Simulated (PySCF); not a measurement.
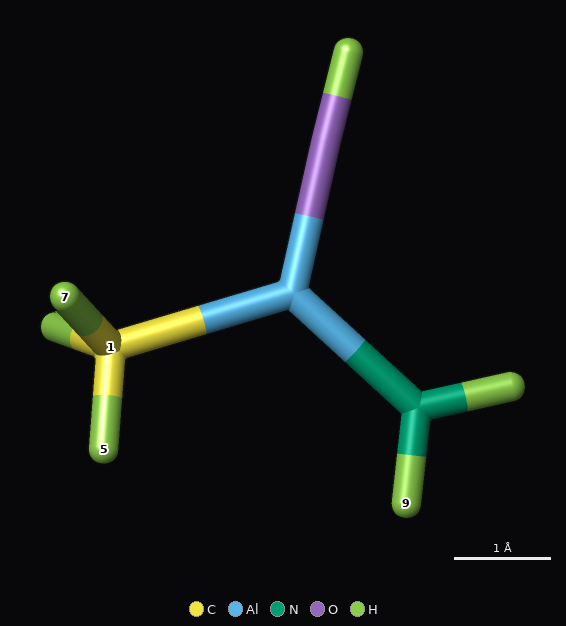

Fig. 1: The structure as given in the input (stick view, seen on its broad side; atoms are numbered from 1 in the order of the input). Sticks mark near contacts.

## Geometry relaxation of CH6AlNO

The run: geometry relaxation of CH6AlNO. Method and program: PBE0-D3(BJ)/def2-SVPD geometry optimisation, gas phase (PySCF 2.14.0).

## Log
```
step   0  E = -413.72925605  max force = 0.024898
step   1  E = -413.73041178  max force = 0.006686
step   2  E = -413.73095479  max force = 0.003915
step   3  E = -413.73121609  max force = 0.002455
step   4  E = -413.73133004  max force = 0.002675
step   5  E = -413.73171559  max force = 0.004630
step   6  E = -413.72703143  max force = 0.020073
step   7  E = -413.73231146  max force = 0.011548
step   8  E = -413.73305785  max force = 0.008536
step   9  E = -413.73357044  max force = 0.010612
step  10  E = -413.73543382  max force = 0.004408
step  11  E = -413.73562079  max force = 0.001887
step  12  E = -413.73568370  max force = 0.000487
step  13  E = -413.73568723  max force = 0.000259
optimisation converged
```

## Trajectory as extended XYZ (Å, eV, eV/Å), 14 frames, from step=0 to step=13
```
10
Properties=species:S:1:pos:R:3:forces:R:3 step=0 energy=-11258.14649
C     1.5057   -0.2636    0.5756   -0.8803   0.1952  -0.3536
Al   -0.3074    0.2737   -0.0515    0.9738  -1.2803   0.0038
N    -1.3655   -0.8761   -0.9130   -0.0567   0.1033   0.0250
O    -0.8371    1.8036    0.2441   -0.4076   1.0726   0.1922
H     1.8061   -1.2242    0.1591    0.1269  -0.3512  -0.1468
H     1.5406   -0.3545    1.6623   -0.0367  -0.0183   0.3642
H     2.2618    0.4732    0.2998    0.1988   0.2493  -0.1143
H    -2.3029   -0.6771   -1.2348   -0.0281   0.1084   0.0136
H    -1.1380   -1.8314   -1.1445    0.1530  -0.0937   0.0304
H    -1.1634    2.6765    0.4029   -0.0431   0.0149  -0.0146
10
Properties=species:S:1:pos:R:3:forces:R:3 step=1 energy=-11258.17794
C     1.1120   -0.5740    1.0242    0.3438   0.1355  -0.1476
Al   -0.2097    0.3236   -0.0786   -0.3427  -0.0340   0.0718
N    -0.9701   -0.5431   -1.4342    0.0562  -0.0251  -0.0084
O    -0.7239    1.9027    0.2125    0.1560  -0.1066   0.0838
H     1.3761   -1.5672    0.6253   -0.0571   0.0353   0.0244
H     0.8629   -0.6918    2.0896   -0.1134   0.0554  -0.0560
H     2.0335    0.0368    0.9860    0.0014  -0.1033   0.0983
H    -1.7161   -0.1904   -2.0176    0.0241   0.0363  -0.0336
H    -0.6994   -1.4710   -1.7304   -0.0338  -0.0271   0.0022
H    -1.0664    2.7767    0.3240   -0.0345   0.0334  -0.0349
10
Properties=species:S:1:pos:R:3:forces:R:3 step=2 energy=-11258.19272
C     1.1247   -0.5651    1.0202    0.2013   0.0949  -0.1139
Al   -0.2273    0.3054   -0.0695   -0.1440  -0.0128  -0.0332
N    -0.9797   -0.5476   -1.4391    0.0465  -0.0261   0.0252
O    -0.7206    1.8885    0.2227    0.0884   0.0002   0.1150
H     1.3846   -1.5622    0.6328   -0.0307  -0.0153   0.0212
H     0.8556   -0.6725    2.0808   -0.0828   0.0105   0.0091
H     2.0488    0.0392    0.9961   -0.0194  -0.0459   0.0383
H    -1.7071   -0.1712   -2.0315    0.0147   0.0051  -0.0221
H    -0.7235   -1.4789   -1.7387   -0.0389  -0.0010   0.0033
H    -1.0567    2.7666    0.3270   -0.0352  -0.0096  -0.0429
10
Properties=species:S:1:pos:R:3:forces:R:3 step=3 energy=-11258.19983
C     1.1380   -0.5554    1.0088    0.0216   0.0121  -0.0241
Al   -0.2332    0.3006   -0.0693   -0.0003  -0.0109  -0.0934
N    -0.9818   -0.5527   -1.4406   -0.0008   0.0095   0.0190
O    -0.7152    1.8831    0.2387    0.0702   0.0366   0.1262
H     1.3873   -1.5601    0.6358   -0.0056  -0.0164   0.0121
H     0.8348   -0.6544    2.0623   -0.0171  -0.0069   0.0173
H     2.0668    0.0373    1.0071   -0.0030   0.0049   0.0016
H    -1.6912   -0.1627   -2.0463   -0.0029  -0.0078  -0.0073
H    -0.7474   -1.4925   -1.7306   -0.0107  -0.0042   0.0057
H    -1.0593    2.7591    0.3347   -0.0513  -0.0169  -0.0569
10
Properties=species:S:1:pos:R:3:forces:R:3 step=4 energy=-11258.20293
C     1.1469   -0.5512    1.0034   -0.0563  -0.0263   0.0094
Al   -0.2265    0.3010   -0.0759    0.0192  -0.0091  -0.0890
N    -0.9834   -0.5512   -1.4430   -0.0152   0.0033  -0.0002
O    -0.7076    1.8804    0.2502    0.0868   0.0536   0.1375
H     1.3903   -1.5613    0.6410    0.0100  -0.0079   0.0030
H     0.8221   -0.6446    2.0520    0.0121  -0.0043   0.0091
H     2.0789    0.0346    1.0161    0.0033   0.0173  -0.0115
H    -1.6874   -0.1584   -2.0535   -0.0049  -0.0021   0.0102
H    -0.7644   -1.4972   -1.7245    0.0076  -0.0046   0.0053
H    -1.0700    2.7502    0.3350   -0.0627  -0.0199  -0.0737
10
Properties=species:S:1:pos:R:3:forces:R:3 step=5 energy=-11258.21342
C     1.1713   -0.5433    0.9865   -0.2381  -0.1067   0.0950
Al   -0.2003    0.3094   -0.0955    0.0471  -0.0557  -0.0684
N    -0.9845   -0.5428   -1.4462   -0.0508  -0.0029  -0.0485
O    -0.6772    1.8778    0.2931    0.1556   0.1131   0.1870
H     1.3958   -1.5680    0.6542    0.0431   0.0194  -0.0285
H     0.7863   -0.6187    2.0188    0.0930   0.0035  -0.0013
H     2.1126    0.0203    1.0406    0.0239   0.0455  -0.0347
H    -1.6784   -0.1422   -2.0637   -0.0134  -0.0029   0.0347
H    -0.8086   -1.5052   -1.7026    0.0454   0.0122  -0.0018
H    -1.1182    2.7150    0.3156   -0.1058  -0.0253  -0.1335
10
Properties=species:S:1:pos:R:3:forces:R:3 step=6 energy=-11258.08596
C     1.2641   -0.4928    0.9183   -1.0322  -0.4549   0.1719
Al   -0.0968    0.3779   -0.1646    0.8495  -0.9741   0.1643
N    -0.9891   -0.4727   -1.4448   -0.3111   0.1448  -0.2654
O    -0.5297    1.8693    0.5206   -0.1057   0.4854  -0.0697
H     1.3865   -1.5660    0.7086    0.2024   0.0492  -0.1557
H     0.6438   -0.4762    1.8458    0.4581   0.0232   0.1064
H     2.2261   -0.0362    1.1474    0.1418   0.2060  -0.0448
H    -1.6532   -0.0603   -2.0892   -0.0148   0.0178   0.0964
H    -0.9837   -1.4745   -1.5890    0.2122   0.0138   0.0096
H    -1.2692    2.3338    0.1478   -0.4002   0.4887  -0.0130
10
Properties=species:S:1:pos:R:3:forces:R:3 step=7 energy=-11258.22964
C     1.2178   -0.5267    0.9555   -0.5938  -0.2496   0.1997
Al   -0.1467    0.3348   -0.1293    0.2413  -0.3694  -0.0196
N    -0.9876   -0.5121   -1.4476   -0.1448   0.0176  -0.1472
O    -0.6018    1.8759    0.3981    0.1296   0.3480   0.2097
H     1.3994   -1.5769    0.6815    0.1077   0.0548  -0.0882
H     0.7205   -0.5609    1.9471    0.2613   0.0117   0.0068
H     2.1732   -0.0103    1.0905    0.0696   0.1090  -0.0592
H    -1.6704   -0.1045   -2.0740   -0.0155   0.0115   0.0749
H    -0.8900   -1.4970   -1.6570    0.1242   0.0173  -0.0083
H    -1.2154    2.5801    0.2360   -0.1795   0.0491  -0.1687
10
Properties=species:S:1:pos:R:3:forces:R:3 step=8 energy=-11258.24995
C     1.2075   -0.5367    0.9651   -0.4389  -0.1872   0.2014
Al   -0.1507    0.3311   -0.1211    0.1012  -0.2167   0.0032
N    -0.9890   -0.5090   -1.4463   -0.1023   0.0006  -0.1154
O    -0.6079    1.8837    0.3870    0.1414   0.2657   0.1824
H     1.4020   -1.5817    0.6789    0.0805   0.0611  -0.0732
H     0.7433   -0.5778    1.9711    0.1979   0.0063  -0.0242
H     2.1608   -0.0074    1.0786    0.0459   0.0729  -0.0647
H    -1.6811   -0.1056   -2.0648   -0.0091   0.0171   0.0653
H    -0.8701   -1.4885   -1.6699    0.1010   0.0138  -0.0118
H    -1.2159    2.5942    0.2221   -0.1176  -0.0334  -0.1630
10
Properties=species:S:1:pos:R:3:forces:R:3 step=9 energy=-11258.26390
C     1.1882   -0.5653    0.9991    0.1191  -0.0471   0.1721
Al   -0.1330    0.3480   -0.0858   -0.0015   0.0627   0.4425
N    -1.0111   -0.4286   -1.4278    0.0200   0.0267  -0.0082
O    -0.5553    1.9470    0.4662   -0.1605  -0.3836  -0.5457
H     1.4157   -1.5993    0.6957    0.0082   0.0753  -0.0322
H     0.8207   -0.6044    2.0418   -0.0204  -0.0147  -0.1122
H     2.1365   -0.0042    1.0547   -0.0270  -0.0525  -0.0873
H    -1.7459   -0.0342   -1.9992    0.0113   0.0247   0.0028
H    -0.8381   -1.3865   -1.7061    0.0151   0.0238  -0.0209
H    -1.2789    2.3297   -0.0379    0.0357   0.2846   0.1892
10
Properties=species:S:1:pos:R:3:forces:R:3 step=10 energy=-11258.31460
C     1.1755   -0.5800    1.0110    0.1147   0.0865   0.0322
Al   -0.1615    0.3240   -0.0649   -0.2267   0.1740   0.1046
N    -0.9995   -0.4650   -1.4237    0.0625  -0.0385   0.0194
O    -0.5989    1.9289    0.3961    0.0671  -0.0796  -0.0296
H     1.4122   -1.5995    0.6736   -0.0199   0.0038  -0.0334
H     0.8475   -0.6439    2.0608   -0.0376  -0.0089  -0.0019
H     2.1163   -0.0052    1.0275   -0.0055  -0.0320  -0.0178
H    -1.7266   -0.0605   -1.9975    0.0022  -0.0055  -0.0185
H    -0.8032   -1.4128   -1.7191   -0.0293   0.0203  -0.0355
H    -1.2630    2.5164    0.0369    0.0724  -0.1200  -0.0195
10
Properties=species:S:1:pos:R:3:forces:R:3 step=11 energy=-11258.31969
C     1.1774   -0.5766    1.0131    0.0443   0.0370   0.0449
Al   -0.1745    0.3200   -0.0507   -0.0970   0.0940   0.0328
N    -1.0022   -0.4643   -1.4194    0.0311  -0.0156   0.0195
O    -0.5960    1.9283    0.4024    0.0475  -0.0593  -0.0027
H     1.4115   -1.5946    0.6686   -0.0165   0.0048  -0.0171
H     0.8512   -0.6460    2.0638   -0.0019  -0.0122  -0.0131
H     2.1175   -0.0017    1.0245   -0.0075  -0.0111  -0.0131
H    -1.7221   -0.0551   -1.9991   -0.0019   0.0016  -0.0071
H    -0.8057   -1.4092   -1.7226   -0.0129   0.0015  -0.0198
H    -1.2582    2.5015    0.0202    0.0148  -0.0407  -0.0243
10
Properties=species:S:1:pos:R:3:forces:R:3 step=12 energy=-11258.32140
C     1.1757   -0.5763    1.0193    0.0101   0.0163   0.0130
Al   -0.1875    0.3179   -0.0333    0.0112   0.0165  -0.0055
N    -1.0033   -0.4618   -1.4120    0.0056  -0.0021   0.0131
O    -0.5954    1.9318    0.4054   -0.0046  -0.0250  -0.0009
H     1.4072   -1.5899    0.6604   -0.0105  -0.0040  -0.0047
H     0.8654   -0.6567    2.0734    0.0034  -0.0064  -0.0015
H     2.1138    0.0015    1.0166   -0.0021  -0.0014   0.0005
H    -1.7195   -0.0471   -1.9927   -0.0011  -0.0040  -0.0060
H    -0.8012   -1.4013   -1.7282   -0.0121   0.0021  -0.0018
H    -1.2564    2.4843   -0.0081    0.0002   0.0080  -0.0063
10
Properties=species:S:1:pos:R:3:forces:R:3 step=13 energy=-11258.32150
C     1.1773   -0.5748    1.0189   -0.0038   0.0058   0.0091
Al   -0.1859    0.3187   -0.0346    0.0133  -0.0023  -0.0042
N    -1.0030   -0.4621   -1.4120    0.0000  -0.0017   0.0062
O    -0.5963    1.9306    0.4054   -0.0088   0.0005   0.0007
H     1.4059   -1.5890    0.6592   -0.0031  -0.0014  -0.0041
H     0.8649   -0.6565    2.0723    0.0042  -0.0032  -0.0006
H     2.1163    0.0011    1.0183    0.0006  -0.0007  -0.0016
H    -1.7181   -0.0470   -1.9941   -0.0003   0.0003  -0.0002
H    -0.8052   -1.4030   -1.7260   -0.0040  -0.0023  -0.0002
H    -1.2572    2.4843   -0.0068    0.0020   0.0050  -0.0051
```

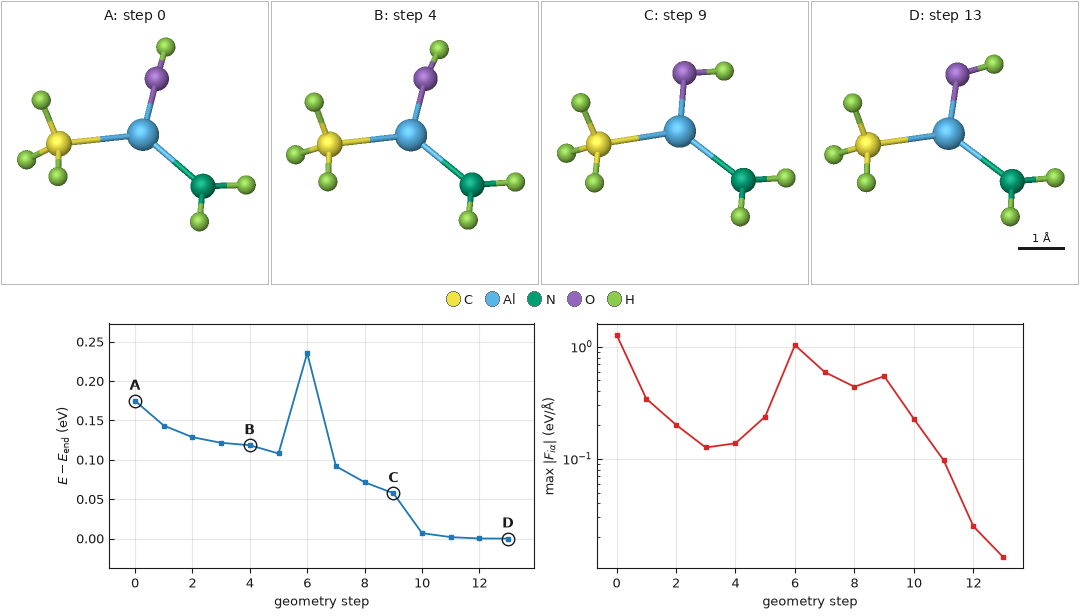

Fig. 2: Frames of the relaxation (ball-and-stick view, seen at a tilt) above the curves, on which the letters mark them (steps are counted from 0).

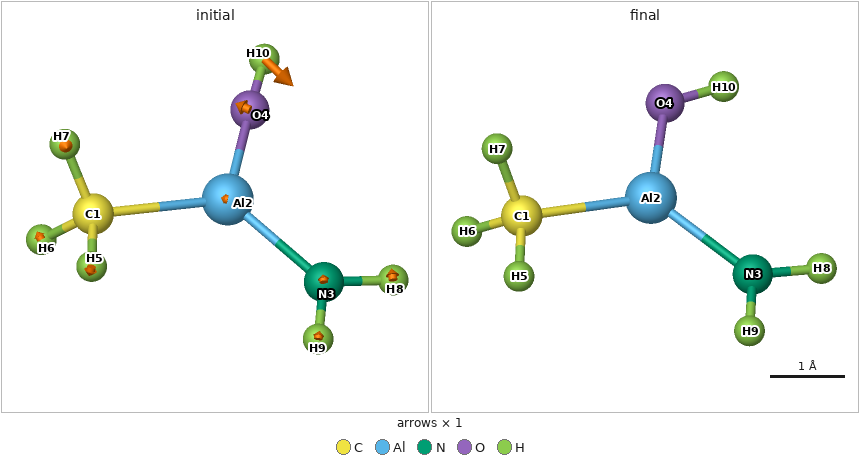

Fig. 3: Before (left) and after (right) the relaxation, at one scale (ball-and-stick view, seen at a tilt). The orange arrows give the displacements, at true length. The energy falls by 0.175 eV in 13 geometry steps. Largest force component: 1.3 eV/Å at the start, 0.013 eV/Å at the end. H10 moves most after the best rigid fit: 0.55 Å. By element the largest moves are H 0.55 Å, O 0.23 Å, N 0.11 Å, Al 0.10 Å, C 0.04 Å. Among the contacts that change: Al2–O4 1.646 → 1.721 Å, C1–Al2 1.992 → 1.941 Å, C1–H5 1.089 → 1.100 Å, O4–H10 0.945 → 0.956 Å. Among the angles that change: Al2–O4–H10 178.5° → 126.7°, Al2–N3–H9 126.0° → 123.9°. (Atoms are counted from 1 in the order of the input.)

This output came from the following input.

## Input file
```
{"job": {"xc": "PBE0", "basis": "def2-SVPD", "d3": "d3bj", "grid": 2, "kind": "geom"}, "charge": 0, "multiplicity": 1}
C      1.505656    -0.263546     0.575593
Al    -0.307391     0.273651    -0.051476
N     -1.365492    -0.876149    -0.913028
O     -0.837093     1.803591     0.244073
H      1.806132    -1.224241     0.159141
H      1.540590    -0.354550     1.662326
H      2.261789     0.473236     0.299749
H     -2.302868    -0.677091    -1.234806
H     -1.137963    -1.831361    -1.144517
H     -1.163358     2.676459     0.402946
```

The first line tells a small driver script what to run in PySCF; the rest is the geometry in Å.

Launch command:
```bash
OMP_NUM_THREADS=1 python <driver script> task.json out
```

## Key numbers

| quantity | value |
| --- | --- |
| outcome | converged |
| total energy | −413.735687 hartree |
| dipole moment | 1.77 D |
| point group | Cs |
| hardware | 1 CPU thread, shared host |
| wall time | 73 s |
| peak memory | 0.55 GiB |

Hardware: one thread of Arm Neoverse V2. The machine was shared with other jobs.
